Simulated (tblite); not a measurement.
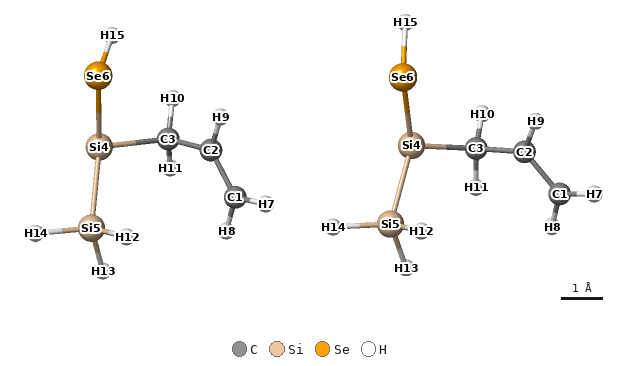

Two geometries of C3H9SeSi2 (multiplicity 2), drawn at one scale. One is the start of a relaxation, the other its converged end. The picture is a ball-and-stick view, seen at a tilt.

Method: GFN2-xTB geometry optimisation, gas phase (tblite). 

Which one is relaxed?

The left one is the relaxed one. Over 95 geometry steps the energy falls by 62.8 kJ/mol. The largest moves after the best rigid fit, 0.63 Å, are those of H7 and H11. By element the largest moves are H 0.63 Å, C 0.44 Å, Si 0.27 Å, Se 0.13 Å. Among the contacts that change: Se6–H15 1.555 → 1.437 Å, Si4–Si5 2.220 → 2.329 Å, Si4–Se6 2.254 → 2.357 Å, C3–Si4 1.841 → 1.943 Å. Bond angles that change, for instance: Si4–Se6–H15 109.7° → 93.8°, C3–Si4–Se6 115.6° → 104.1°, Si4–Si5–H12 109.7° → 118.0°. Among other motions, groups turn about C2–C3 by about 25°. The run took 0.61 s on 1 thread of Arm Neoverse V2, on a shared host.
